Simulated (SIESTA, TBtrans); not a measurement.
# Green-function transport: 2 layers of CdO(001) between Ta(100) leads (relaxed at zero bias, lead layers held), first of a series, part 2 of 4

Aim: the trend of the conductance over a series that starts from 2 layers of CdO(001) between Ta(100) leads (relaxed at zero bias, lead layers held). The current runs along the third cell vector; the first and last atoms are layers of the leads.

SIESTA 5.4.2 and TBtrans 5.4.2; PBE, numerical atomic orbitals (DZP), PseudoDojo norm-conserving files converted to PSML; Green functions with half-infinite leads (the session's first sound run).

So far. Step 2 (Relaxation with the leads held): The path lists 13 of the run's 14 geometries; the energy of the last one is missing from the table. From the first geometry to the last the energy changes by -0.556 eV. Step 3 (One principal layer of the lead): SIESTA lists orbital radii in bohr. The longest on the lead's atoms, 6.78 bohr, is 3.59 Å, so two such orbitals overlap up to 7.17 Å; the nearest atoms of layers two apart are 8.63 Å apart.

### Step 4. The junction at zero bias, 16 atoms, case layers 2

This step: PBE, numerical atomic orbitals (DZP), PseudoDojo norm-conserving files converted to PSML; periodic run of the junction (SIESTA 5.4.2).

System of this step: 2 layers of CdO(001) between Ta(100) leads as built, then relaxed. The cell holds 16 atoms: 12 Ta, 2 O and 2 Cd. Cell: a = 3.320 Å, b = 3.320 Å, c = 25.010 Å, α = 90.0°, β = 90.0°, γ = 90.0°. Regions: left electrode layer, 4 atoms (4 Ta); scattering region, 8 atoms (4 Ta, 2 O and 2 Cd); right electrode layer, 4 atoms (4 Ta). The structure's axis is c.

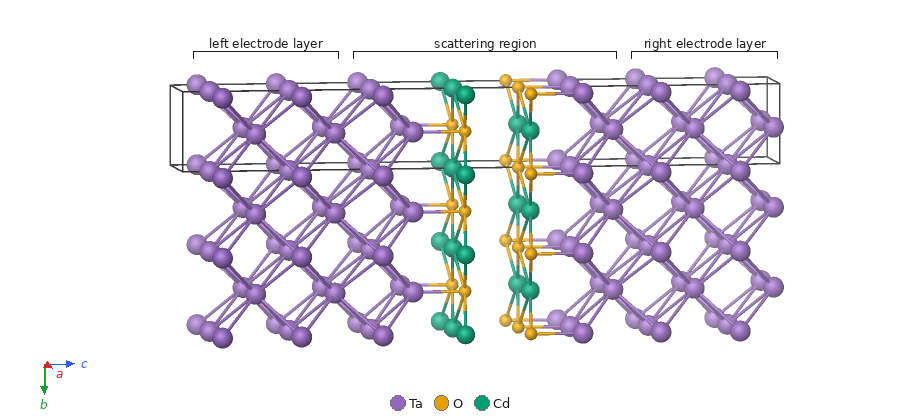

The cell of this step (tantalum purple, oxygen orange, cadmium teal). 2×3×1 cells are drawn. Some periodic images of atoms are drawn too.

The junction runs as a periodic cell, and its Hamiltonian is saved for the transmission.

DEV.fdf reads:

```
SystemLabel DEV
NumberOfAtoms 16
NumberOfSpecies 3
%block ChemicalSpeciesLabel
  1 73 Ta
  2 8 O
  3 48 Cd
%endblock ChemicalSpeciesLabel
LatticeConstant 1.0 Ang
%block LatticeVectors
  3.320000 0.000000 0.000000
  0.000000 3.320000 0.000000
  0.000000 0.000000 25.010000
%endblock LatticeVectors
AtomicCoordinatesFormat Ang
%block AtomicCoordinatesAndAtomicSpecies
  0.000000 0.000000 0.830000 1
  1.660000 1.660000 2.490000 1
  0.000000 0.000000 4.150000 1
  1.660000 1.660000 5.810000 1
  0.000000 0.000000 7.559689 1
  1.660000 1.660000 9.078680 1
  1.660000 1.660000 11.255091 2
  -0.000000 0.000000 11.017374 3
  -0.000000 -0.000000 13.755630 2
  1.660000 1.660000 13.992032 3
  0.000000 -0.000000 15.930096 1
  1.660000 1.660000 17.449526 1
  0.000000 0.000000 19.200000 1
  1.660000 1.660000 20.860000 1
  0.000000 0.000000 22.520000 1
  1.660000 1.660000 24.180000 1
%endblock AtomicCoordinatesAndAtomicSpecies
XC.Functional GGA
XC.Authors PBE
PAO.BasisSize DZP
PAO.EnergyShift 0.01 Ry
PAO.SplitNorm 0.15
Mesh.Cutoff 300 Ry
ElectronicTemperature 300 K
Spin non-polarized
MaxSCFIterations 200
SCF.MustConverge true
SCF.DM.Tolerance 0.0001
SCF.H.Tolerance 0.001 eV
SCF.Mixer.Method Pulay
SCF.Mixer.Weight 0.05
SCF.Mixer.History 10
WriteMullikenPop 1
%block kgrid.MonkhorstPack
  8 0 0 0.0
  0 8 0 0.0
  0 0 2 0.0
%endblock kgrid.MonkhorstPack
%block TS.Elecs
  Left
  Right
%endblock TS.Elecs
%block TS.Elec.Left
  HS ELEC.TSHS
  DM-init bulk
  chemical-potential Left
  semi-inf-direction -A3
  electrode-position 1
  bulk true
  Eta 0.0001 eV
  Out-of-core true
  tbt.Out-of-core false
%endblock TS.Elec.Left
%block TS.Elec.Right
  HS ELEC.TSHS
  DM-init bulk
  chemical-potential Right
  semi-inf-direction +A3
  electrode-position end -1
  bulk true
  Eta 0.0001 eV
  Out-of-core true
  tbt.Out-of-core false
%endblock TS.Elec.Right
%block TS.ChemPots
  Left
  Right
%endblock TS.ChemPots
%block TS.ChemPot.Left
  mu V/2
  contour.eq
    begin
      C-Left
      T-Left
    end
%endblock TS.ChemPot.Left
%block TS.Contour.C-Left
  part circle
  from -130.0 eV + V/2 to -10 kT + V/2
  points 40
  method g-legendre
%endblock TS.Contour.C-Left
%block TS.Contour.T-Left
  part tail
  from prev to inf
  points 10
  method g-fermi
%endblock TS.Contour.T-Left
%block TS.ChemPot.Right
  mu -V/2
  contour.eq
    begin
      C-Right
      T-Right
    end
%endblock TS.ChemPot.Right
%block TS.Contour.C-Right
  part circle
  from -130.0 eV - V/2 to -10 kT - V/2
  points 40
  method g-legendre
%endblock TS.Contour.C-Right
%block TS.Contour.T-Right
  part tail
  from prev to inf
  points 10
  method g-fermi
%endblock TS.Contour.T-Right
TS.Elecs.Neglect.Principal true
TS.Contours.Eq.Pole 2.5 eV
%block TS.Contours.nEq
  neq
%endblock TS.Contours.nEq
%block TS.Contour.nEq.neq
  part line
  from -|V|/2 - 5 kT to |V|/2 + 5 kT
  delta 0.02 eV
  method mid-rule
%endblock TS.Contour.nEq.neq
Diag.ParallelOverK true
SaveElectrostaticPotential true
DM.UseSaveDM true
SolutionMethod diagon
TS.HS.Save true
```

Run with:

```bash
OMP_NUM_THREADS=1 mpirun -n 4 siesta DEV.fdf > s0.scf0.out
```

Log:

```text
[set-up: chosen lines alone; mixer, timer, moment and ruler lines and repeats of a warning are left out throughout]
                           *  WELCOME TO SIESTA  *
reinit: Reading from file DEV.fdf
reinit: System Label: DEV
Semicore shell(s) with  8 electrons included in the valence for Ta
Semicore shell(s) with  8 electrons included in the valence for Cd
# WARNING: This information might be incomplete!
siesta: System type = bulk
initatomlists: Number of atoms, orbitals, and projectors:     16   292   446
redata: Spin configuration                          = none
redata: Mesh Cutoff                                 =   300.0000 Ry
redata: Max. number of SCF Iter                     =      200
Total number of electrons:   208.000000
siesta: k-grid: Number of k-points = 77
Attempting to read DM from file... Failed...
InitMesh: MESH = 36 x 36 x 270 = 349920
InitMesh: Mesh cutoff (required, used) =   300.000   322.108 Ry
[...]
iscf     Eharris(eV)        E_KS(eV)     FreeEng(eV)     dDmax    Ef(eV) dHmax(eV)
   scf:    1   -31543.690420   -31636.216573   -31636.240633  1.188273 -2.702266 43.336225
   scf:    2   -29030.706202   -30887.615412   -30887.657103  0.769575 -2.224630193.620469
   scf:    3   -31514.531716   -31666.627085   -31666.657812  0.726192 -2.653101 23.254217
   scf:    4   -31682.525516   -31677.182337   -31677.211718  0.067222 -2.648091 11.443000
   scf:    5   -31671.289681   -31680.071744   -31680.106601  0.201983 -2.735172 16.499340
   scf:    6   -31682.596479   -31681.840815   -31681.875322  0.022485 -2.751059 13.657024
   scf:    7   -31674.372302   -31683.851613   -31683.882827  0.165314 -2.879297 11.673575
   scf:    8   -31684.675381   -31684.426442   -31684.456048  0.072991 -2.950869 10.409292
   scf:    9   -31661.762500   -31681.502584   -31681.537018  0.070046 -2.930878 16.879233
   scf:   10   -31686.529144   -31687.538503   -31687.570902  0.089683 -3.031489  1.679932
   scf:   11   -31687.342886   -31687.453699   -31687.485954  0.003138 -3.036505  2.402388
   scf:   12   -31687.261041   -31687.580520   -31687.614907  0.049246 -3.098168  0.952074
   scf:   13   -31687.635842   -31687.659336   -31687.692770  0.021058 -3.080376  0.412081
   scf:   14   -31687.527098   -31687.627522   -31687.661231  0.009307 -3.085997  1.308225
   scf:   15   -31687.667655   -31687.666969   -31687.700432  0.005879 -3.088064  0.046585
   scf:   16   -31687.667938   -31687.667634   -31687.701063  0.003491 -3.088247  0.097631
   scf:   17   -31687.667892   -31687.667826   -31687.701289  0.000808 -3.089481  0.018451
   scf:   18   -31687.667907   -31687.667869   -31687.701340  0.000390 -3.089673  0.018852
   scf:   19   -31687.668008   -31687.667953   -31687.701462  0.001536 -3.090639  0.011535
   scf:   20   -31687.667967   -31687.667961   -31687.701473  0.000291 -3.090663  0.008761
   scf:   21   -31687.667960   -31687.667961   -31687.701482  0.000224 -3.091029  0.009807
   scf:   22   -31687.667955   -31687.667958   -31687.701501  0.000558 -3.091802  0.006453
   scf:   23   -31687.667939   -31687.667949   -31687.701513  0.000472 -3.092345  0.002701
   scf:   24   -31687.667938   -31687.667944   -31687.701515  0.000164 -3.092439  0.001012
   scf:   25   -31687.667943   -31687.667943   -31687.701516  0.000019 -3.092455  0.000933
SCF Convergence by DM+H criterion
max |DM_out - DM_in|         :     0.0000187966
max |H_out - H_in|      (eV) :     0.0009329122
SCF cycle converged after 25 iterations
[...]
siesta: E_KS(eV) =           -31687.6679
[...]
Max    0.615940    constrained
[...]
siesta: Final energy (eV):
siesta:  Band Struct. =   -6330.855043
siesta:       Kinetic =    9534.282500
siesta:       Hartree =    6904.957984
siesta:         Edftu =       0.000000
siesta:       Eso     =       0.000000
siesta:    Ext. field =       0.000000
siesta:         Exch. =   -5953.699264
siesta:         Corr. =    -419.034387
siesta:     Bulk bias =       0.000000
siesta:   Exch.-corr. =   -6372.733651
siesta:  Ion-electron =  -24950.971729
siesta:       Ion-ion =  -16803.203048
siesta:       Ekinion =       0.000000
siesta: D3 dispersion =       0.000000
siesta:         Total =  -31687.667943
siesta:         Fermi =      -3.092455
siesta: Atomic forces (eV/Ang):
siesta:      1    0.000000   -0.000000    0.056378
siesta:      2    0.000000   -0.000000    0.084246
siesta:      3   -0.000000   -0.000000   -0.137160
siesta:      4    0.000000   -0.000000    0.611220
siesta:      5    0.000000   -0.000000    0.081299
siesta:      6    0.000000    0.000000   -0.048016
siesta:      7   -0.000000    0.000000   -0.094449
siesta:      8   -0.000000   -0.000000    0.154935
siesta:      9   -0.000000   -0.000000    0.092205
siesta:     10    0.000000    0.000000   -0.157999
siesta:     11   -0.000000    0.000000    0.056605
siesta:     12    0.000000   -0.000000   -0.076246
siesta:     13   -0.000000    0.000000   -0.615940
siesta:     14    0.000000   -0.000000    0.135190
siesta:     15   -0.000000   -0.000000   -0.083824
siesta:     16    0.000000   -0.000000   -0.056252
siesta: ----------------------------------------
siesta:    Tot   -0.000000   -0.000000    0.002191
[...]
WARNING: BASIS_ENTHALPY and BASIS_HARRIS_ENTHALPY files are deprecated. They will be removed in future releases.
[...]
Mulliken Atomic Populations:
Atom #   charge [q] valence [e]  Species
     1    -0.000141   13.000141  Ta
     2     0.001533   12.998467  Ta
     3    -0.021887   13.021887  Ta
     4     0.039770   12.960230  Ta
     5    -0.046860   13.046860  Ta
     6     0.055877   12.944123  Ta
     7    -0.481788    6.481788  O
     8     0.453317   19.546683  Cd
     9    -0.482223    6.482223  O
    10     0.453657   19.546343  Cd
    11     0.055994   12.944006  Ta
    12    -0.046495   13.046495  Ta
    13     0.039807   12.960193  Ta
    14    -0.021968   13.021968  Ta
    15     0.001539   12.998461  Ta
    16    -0.000134   13.000134  Ta
--------------------
 Total    -0.000000
[...]
Job completed
Job completed
```

Wall time 87 s (4 MPI ranks of Arm Neoverse V1, shared host); peak memory 1.1 GiB.

Numbers from this step:

```yaml
free_energy: -31687.7015 eV
fermi_energy: -3.092 eV
orbitals: 292
lead_step: 0.003138 eV
```

The potential energy less E_F, planar mean oscillates, so the rows of the table below give means over windows of 1.67 Å about each position, cut where the curve ends. Its maxima inside the range that stand out by 2 % of the span (Å: eV): 1.7: -6.93, 3.3: -6.94, 5.0: -7.03, 6.7: -5.67, 8.3: -9.63, 10.1: -3.84, 12.5: 2.07, 14.9: -3.85, 16.7: -9.62, 18.3: -5.66, 20.0: -7.03, 21.7: -6.94, 23.3: -6.93. Its minima: 0.8: -20.4, 2.5: -20.3, 4.2: -20.3, 5.8: -20.3, 7.6: -20.4, 9.1: -21.1, 11.0: -28.0, 14.0: -28.0, 15.9: -21.1, 17.4: -20.4, 19.2: -20.3, 20.8: -20.3, 22.5: -20.3, 24.2: -20.4.

Electrostatic, planar mean. The potential energy less E_F, planar mean by z; means over each step:

| z (Å) | potential energy less E_F, planar mean (eV) |
| --- | --- |
| 0.83 | -13.4 |
| 2.50 | -13.3 |
| 4.17 | -13.4 |
| 5.84 | -13.2 |
| 7.51 | -13.6 |
| 9.18 | -13.7 |
| 10.86 | -15.0 |
| 12.52 | -0.196 |
| 14.20 | -14.9 |
| 15.86 | -13.9 |
| 17.54 | -13.5 |
| 19.20 | -13.2 |
| 20.88 | -13.4 |
| 22.55 | -13.3 |
| 24.21 | -13.9 |

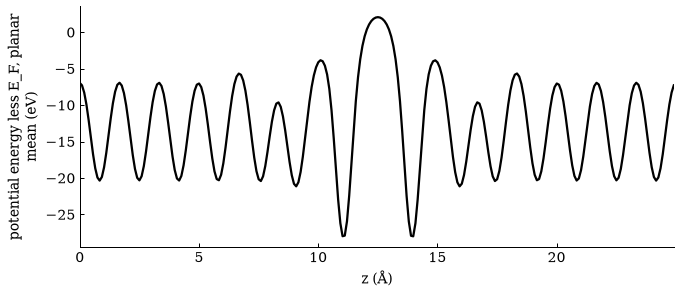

Potential energy less E_F, planar mean against z.

This run is periodic; the leads' self-energies come in only at the next step. Counted from each run's Fermi level, the end layer's on-site energies lie 0.0031 eV from those of the bulk electrode, a small step on average.

### Step 5. T(E) at 0 V, 16 atoms, case layers 2

This step: PBE, numerical atomic orbitals (DZP), PseudoDojo norm-conserving files converted to PSML; Hamiltonian of the periodic cell between leads' self-energies (TBtrans 5.4.2).

T(E) comes from the Green function of the saved Hamiltonian with both leads attached, energy by energy.

TBT.fdf reads:

```
TS.Voltage 0 eV
TBT.HS DEV.TSHS
%block TBT.k
  16 0 0 0.0
  0 16 0 0.0
  0 0 1 0.0
%endblock TBT.k
%block TBT.Contour.line
  from -1.02 eV to 1.02 eV
  delta 0.04 eV
  method mid-rule
%endblock TBT.Contour.line
TBT.T.Bulk true
TBT.DOS.Gf true
TBT.T.Eig 0
TBT.Elecs.Eta 0.0001 eV
%include DEV.fdf
```

Run with:

```bash
OMP_NUM_THREADS=1 mpirun -n 4 tbtrans TBT.fdf > s0.tbt0.out
```

Log:

```text
[set-up: chosen lines alone; mixer, timer, moment and ruler lines and repeats of a warning are left out throughout]
                           *  WELCOME TO TBtrans  *
reinit: Reading from file TBT.fdf
reinit: System Label: DEV
tbt: Number of transport k-points = 130
tbt: Electronic temperature (reference)             =  300.0000 K
tbt: No applied bias
tbt:           >> Electrodes <<
tbt: >> Left
tbt:   Chemical shift                               =    0.000000 eV
tbt:   Electronic temperature                       =  300.000000 K
tbt:   Electrode self-energy imaginary Eta          =  0.1000E-03 eV
tbt: >> Right
tbt:   Chemical shift                               =    0.000000 eV
tbt:   Electronic temperature                       =  300.000000 K
tbt:   Electrode self-energy imaginary Eta          =  0.1000E-03 eV
ts:              >> TBtrans contour <<
 Left principal cell is perfect!
 Right principal cell is perfect!
Region (8): [A]-device
  [ 5 -- 12 ]
  [ 1 -- 4 ]
  [ 5 -- 8 ]
  [ 13 -- 16 ]
  [ 9 -- 12 ]
Region (3): [TRI] device region
tbt: [memory] sum of electrode and sparse: 9.613 MB
tbt: Estimated file size of DEV.TBT.nc: 7.469 MB
[...]
Currents (ensure entire Fermi function window):
Left -> Right, V [V] / I [A]:  0.00000     V /  0.00000     A
Left -> Right, V [V] / P [W]:  0.00000     V /  0.00000     W
```

Elapsed: 1.7 min, on 4 MPI ranks; peak memory 0.24 GiB.

This step gave:

- transmission at the Fermi level: 0.05033
- open channels of the lead: 2.557
- conductance: 0.05137 G₀
- conductance per area: 3.61e13 S/m²

One spin. Table of transmission by energy, zero at the Fermi level:

| energy (eV) | transmission |
| --- | --- |
| -1.000 | 0.0153 |
| -0.840 | 0.0287 |
| -0.760 | 0.0559 |
| -0.680 | 0.0175 |
| -0.520 | 0.0226 |
| -0.400 | 0.0699 |
| -0.240 | 0.0327 |
| -0.080 | 0.0446 |
| 0.000 | 0.0503 |
| 0.080 | 0.0536 |
| 0.200 | 0.0594 |
| 0.240 | 0.0413 |
| 0.400 | 0.0360 |
| 0.520 | 0.0288 |
| 0.560 | 0.0918 |
| 0.680 | 0.0541 |
| 0.720 | 0.0721 |
| 0.840 | 0.0334 |
| 1.000 | 0.106 |

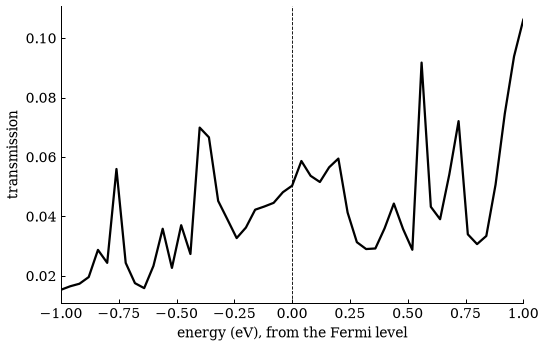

Transmission against energy.

At the mean Fermi level; k in fractions of b1, b2. Transmission by k, the first 40 of 130 rows:

| k1 | k2 | weight | t |
| --- | --- | --- | --- |
| -0.4375 | 0 | 0.007812 | 0.04073 |
| -0.375 | 0 | 0.007812 | 0.04113 |
| -0.3125 | 0 | 0.007812 | 0.08082 |
| -0.25 | 0 | 0.007812 | 0.01074 |
| -0.1875 | 0 | 0.007812 | 0.9172 |
| -0.125 | 0 | 0.007812 | 0.02686 |
| -0.0625 | 0 | 0.007812 | 1.71e-4 |
| 0 | 0 | 0.003906 | 1.57e-9 |
| 0.5 | 0 | 0.003906 | 0.04924 |
| -0.4375 | 0.0625 | 0.007812 | 0.05599 |
| -0.375 | 0.0625 | 0.007812 | 0.03992 |
| -0.3125 | 0.0625 | 0.007812 | 0.02395 |
| -0.25 | 0.0625 | 0.007812 | 0.007167 |
| -0.1875 | 0.0625 | 0.007812 | 0.1471 |
| -0.125 | 0.0625 | 0.007812 | 0.1095 |
| -0.0625 | 0.0625 | 0.007812 | 1.18e-9 |
| 0 | 0.0625 | 0.007812 | 1.71e-4 |
| 0.0625 | 0.0625 | 0.007812 | 1.18e-9 |
| 0.125 | 0.0625 | 0.007812 | 0.1095 |
| 0.1875 | 0.0625 | 0.007812 | 0.1471 |
| 0.25 | 0.0625 | 0.007812 | 0.007167 |
| 0.3125 | 0.0625 | 0.007812 | 0.02395 |
| 0.375 | 0.0625 | 0.007812 | 0.03992 |
| 0.4375 | 0.0625 | 0.007812 | 0.05599 |
| 0.5 | 0.0625 | 0.007812 | 0.06704 |
| -0.4375 | 0.125 | 0.007812 | 0.0437 |
| -0.375 | 0.125 | 0.007812 | 0.005634 |
| -0.3125 | 0.125 | 0.007812 | 4.34e-4 |
| -0.25 | 0.125 | 0.007812 | 0.002221 |
| -0.1875 | 0.125 | 0.007812 | 0.0196 |
| -0.125 | 0.125 | 0.007812 | 0.9762 |
| -0.0625 | 0.125 | 0.007812 | 0.1095 |
| 0 | 0.125 | 0.007812 | 0.02686 |
| 0.0625 | 0.125 | 0.007812 | 0.1095 |
| 0.125 | 0.125 | 0.007812 | 0.9762 |
| 0.1875 | 0.125 | 0.007812 | 0.0196 |
| 0.25 | 0.125 | 0.007812 | 0.002221 |
| 0.3125 | 0.125 | 0.007812 | 4.34e-4 |
| 0.375 | 0.125 | 0.007812 | 0.005634 |
| 0.4375 | 0.125 | 0.007812 | 0.0437 |

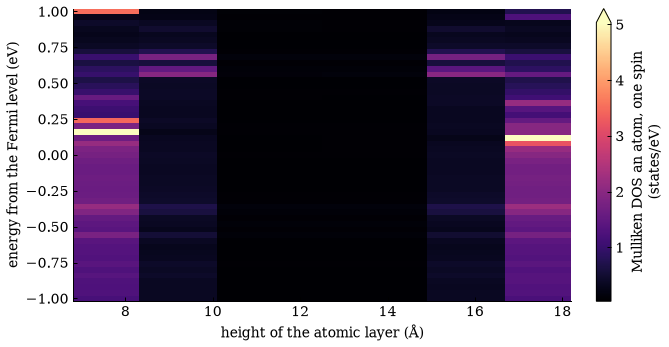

Mulliken DOS an atom, one spin over height of the atomic layer and energy from the Fermi level.

One spin. Open channels of the lead against energy, zero at the Fermi level:

| energy (eV) | open channels of the lead |
| --- | --- |
| -1.000 | 2.18 |
| -0.880 | 2.10 |
| -0.760 | 2.28 |
| -0.640 | 2.24 |
| -0.520 | 2.38 |
| -0.400 | 2.73 |
| -0.280 | 3.20 |
| -0.160 | 2.81 |
| -0.040 | 2.57 |
| 0.000 | 2.56 |
| 0.040 | 2.56 |
| 0.160 | 2.10 |
| 0.280 | 1.96 |
| 0.400 | 1.93 |
| 0.520 | 1.62 |
| 0.640 | 1.31 |
| 0.760 | 0.992 |
| 0.880 | 0.992 |
| 1.000 | 0.898 |

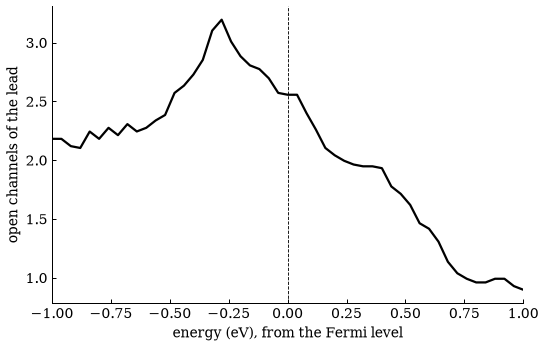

Open channels of the lead, plotted against energy.

One spin; device region. Density of states, device against energy, zero at the Fermi level; read off at these points:

| energy (eV) | density of states, device (states/eV) |
| --- | --- |
| -1.000 | 3.26 |
| -0.880 | 3.52 |
| -0.760 | 3.88 |
| -0.640 | 3.43 |
| -0.520 | 3.62 |
| -0.400 | 5.42 |
| -0.360 | 6.28 |
| -0.280 | 4.36 |
| -0.160 | 4.32 |
| -0.040 | 4.38 |
| 0.000 | 4.69 |
| 0.040 | 4.89 |
| 0.120 | 9.79 |
| 0.160 | 9.52 |
| 0.240 | 5.90 |
| 0.280 | 2.97 |
| 0.400 | 3.64 |
| 0.520 | 2.34 |
| 0.560 | 7.00 |
| 0.640 | 2.76 |
| 0.680 | 6.17 |
| 0.760 | 1.76 |
| 0.880 | 1.92 |
| 1.000 | 4.97 |

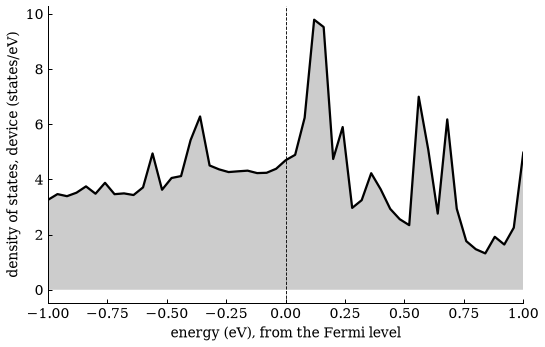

Density of states, device against energy.

The conductance is 0.0514 G0. The layers next to the electrodes carry up to 3.2 times the density of states of their neighbours, as a mean over the energy window, which a clean join to the bulk electrodes would not give, so these densities of states aren't the junction's own. In two junctions of this kind that were run again with their own Hamiltonian in the electrode layers, the excess vanished and the conductance moved by 4 and 5 % (one of them with a smaller broadening too); single k-points can move more. By hand: With G0 = 2e²/h = 77.48 µS, G = 0.0514 × 77.48 µS = 3.98 µS, a resistance of 251 kΩ a cell. Per area that is a resistance of 0.0277 Ω µm².

[end of part 2 of 4]

[Logs are printed without paths, hosts, clocks, repeated set-up lines and the standing remarks that a program may print on its own settings, such as how far it seeks lower states.]

[Hosts, paths, dates, database ids (printed as entryN), source tags and the programs' standing remarks are cut or masked in the printed files.]

[The hand estimate by Mott's formula is printed only where it lies within 25 % of the full integral.]
